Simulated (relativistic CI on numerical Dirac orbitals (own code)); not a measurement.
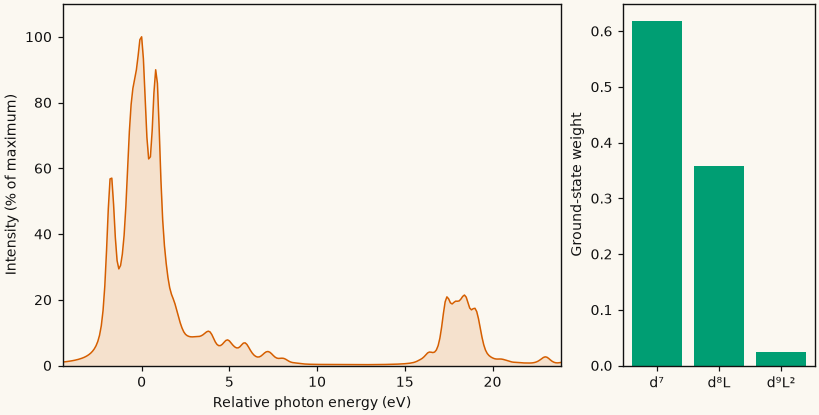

L₂,₃ X-ray absorption of nominal Ni³⁺ (d⁷) with Δ = 1.2, U_dd = 6.6, U_pd = 8.1, 10Dq = 0.4 (ligand 0.4), V(eg) = 2.3, V(t2g) = −1.18 eV, final-state hopping scaled by 1. Charge-transfer multiplet model of a cubic metal–ligand cluster, up to 2 ligand holes (L), atomic integrals computed for Dirac–Coulomb–Breit ions and scaled by 0.8, 300 K, Voigt broadening (Lorentzian 0.4 eV, Gaussian 0.3 eV). Energies are counted from the highest peak in the lower part of the range.

What does the figure show?

The main maxima lie at −1.7 eV (57), 0.0 eV (100), 0.8 eV (90), 3.8 eV (10), 4.9 eV (8), 17.4 eV (21) and 18.4 eV (21), heights in % of the largest. The features below about 12 eV belong to the L₃ edge, those above mostly to the L₂ edge. The ground state is 62 % d⁷, 36 % d⁸L and 2 % d⁹L², with 7.41 d electrons and S = 1.50.
